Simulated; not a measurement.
The bohrium ion Bh⁺; electrons: [Rn] 5f14 6d5 7s1 (open shells shared over both j by 2j + 1). Level of theory: Dirac Kohn-Sham, PBE, spin-unpolarised, spherical densities, finite nucleus. Computed with the in-house radial solver.

Wanted: the electron density ρ(r) on a logarithmic scale.

The density falls from 8.3×10⁶ electrons/bohr³ at the inner end (r = 0.00047 bohr) to 0.001 at r = 4.34 bohr, a common measure of the size of an atom or ion. The steps in the slope mark the shells; the radial density has its minima at 0.014, 0.058, 0.17 and 0.46 bohr.

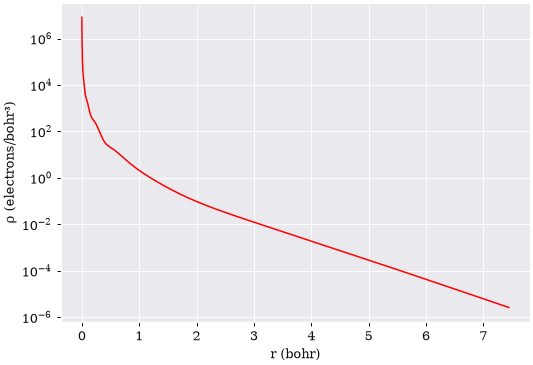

The run behind this needed 0.17 s on one thread (processor not recorded).
